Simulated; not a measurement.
# States layer by layer in Hf₂CO₂ MXene bilayer

The density of states of Hf₂CO₂ MXene bilayer, projected onto the atoms of each layer (PBE-D3(BJ), 18 × 18 k-points in the plane). Symbols along the top name the layers, the dashed line is the valence edge. The brightest or darkest 1 % of values share one colour.

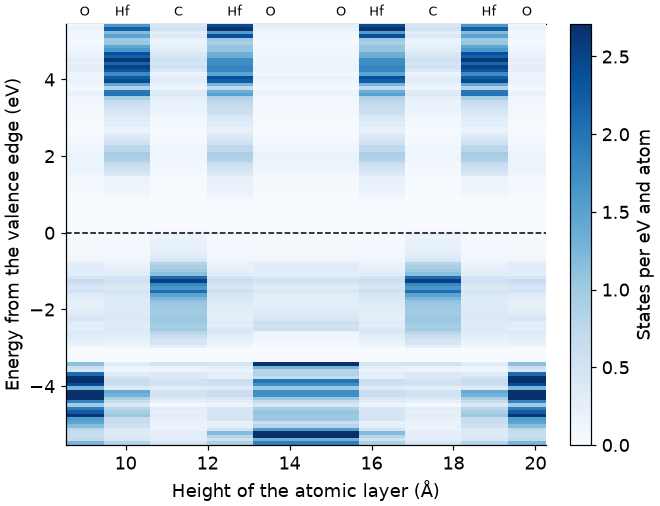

On this mesh of k-points the gap is 0.77 eV, and no layer has states in it. In the top 1 eV of the valence band the C layers at 11.3 and 17.5 Å have the most states per atom (0.42 per eV), in the lowest 1 eV of the conduction band the Hf layers at 12.7 and 16.1 Å (0.24). Spin–orbit coupling is left out. Whether such a sheet can be made isn't tested here.

Unless a measurement is named, the values are calculated.

Run time: 89 s on 4 threads of Intel Xeon at 2.50GHz (Skylake/Cascade Lake), shared host (SCF, bands and DOS, PBE-D3(BJ), Hf2CO2, 10 atoms, k-mesh 18×18×1, cutoff 420 eV).
